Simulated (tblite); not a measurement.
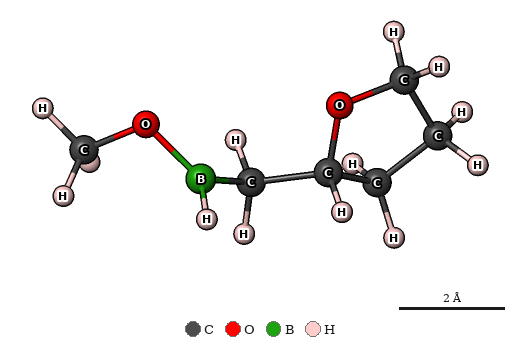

Starting structure of C6H13BO2. Style: ball-and-stick. Shown at a tilt.

Computed with GFN2-xTB geometry optimisation, gas phase in tblite 0.8.0.

```xyz
22

C    -3.9078   -0.0782   -0.0943
O    -2.8243   -0.6212    0.5861
B    -1.7415   -0.9135   -0.3733
C    -0.6245    0.1877   -0.6861
C     0.7739   -0.3396   -0.3066
C     1.8526    0.6500   -0.7193
C     2.9210    0.4054    0.3026
C     2.1421   -0.1042    1.5038
O     0.8755   -0.5691    1.0768
H    -4.3370   -0.7909   -0.8368
H    -4.7241    0.1324    0.6393
H    -3.6576    0.8910   -0.5756
H    -1.7121   -1.9622   -0.9003
H    -0.6592    0.4246   -1.7630
H    -0.8525    1.1099   -0.0958
H     0.9592   -1.2994   -0.8316
H     2.2276    0.4662   -1.7454
H     1.4980    1.6958   -0.6293
H     3.4854    1.3318    0.5534
H     3.6248   -0.3824   -0.0490
H     1.9870    0.7188    2.2385
H     2.6832   -0.9335    2.0003
```

**Predict the outcome.**

Over 87 geometry steps the energy falls by 27.3 kcal/mol. The largest move after the best rigid fit is that of O2, 0.96 Å. By element the largest moves are O 0.96 Å, H 0.82 Å, B 0.31 Å, C 0.23 Å. Near-neighbour distances that change, for instance: O2–B3 1.476 → 1.325 Å, C6–C7 1.499 → 1.525 Å, C1–H10 1.115 → 1.093 Å, C1–H12 1.111 → 1.091 Å. Among the angles between lasting bonds that change: C1–O2–B3 109.3° → 127.2°, O2–B3–H13 119.1° → 113.7°, O2–B3–C4 120.2° → 125.3°. Among other motions, torsion angles change about O2–B3 by about 90°, C1–O2 by about 70°, B3–C4 by about 40°.

History of the run:

```csv
step,"E − E(0), kcal/mol"
0,0.00
1,-4.76
2,-6.21
3,-6.70
4,-7.17
5,-7.40
6,-7.83
7,-8.01
8,-8.21
9,-8.41
10,-8.72
14,-12.13
18,-17.07
22,-20.94
26,-22.71
30,-24.08
34,-25.46
38,-26.01
42,-26.65
46,-26.80
51,-26.97
55,-27.13
59,-27.23
63,-27.27
67,-27.28
71,-27.29
75,-27.30
79,-27.32
83,-27.33
87,-27.34
```

Final geometry:

```xyz
22

C    -3.7903    0.0939   -0.1966
O    -3.0442   -1.0979   -0.2173
B    -1.7363   -1.2219   -0.3888
C    -0.7169   -0.0121   -0.6473
C     0.7356   -0.3547   -0.3240
C     1.7411    0.7447   -0.6843
C     2.8872    0.4426    0.2753
C     2.1343   -0.0531    1.5144
O     0.8810   -0.5519    1.0786
H    -4.6568   -0.0369   -0.8492
H    -4.1414    0.2714    0.8227
H    -3.2114    0.9554   -0.5341
H    -1.3619   -2.3341   -0.3789
H    -0.7594    0.2769   -1.7020
H    -0.9815    0.8735   -0.0642
H     1.0140   -1.2882   -0.8409
H     2.0331    0.7098   -1.7314
H     1.3122    1.7240   -0.4641
H     3.5073    1.3098    0.4921
H     3.5176   -0.3507   -0.1280
H     1.9542    0.7674    2.2219
H     2.6723   -0.8487    2.0405
```

After the run, drawn alike:

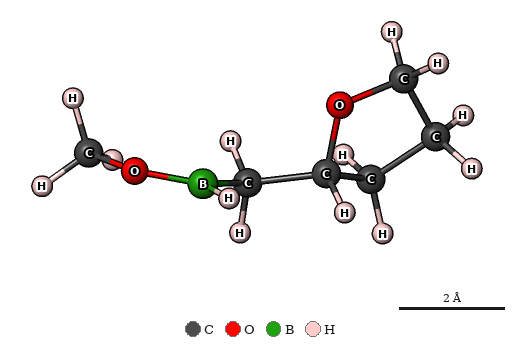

The GFN2-xTB geometry optimisation behind this (22 atoms in its input) took 0.67 s on one thread of Arm Neoverse V1, with a peak memory of 0.18 GiB. The host was shared, so the time is rough.
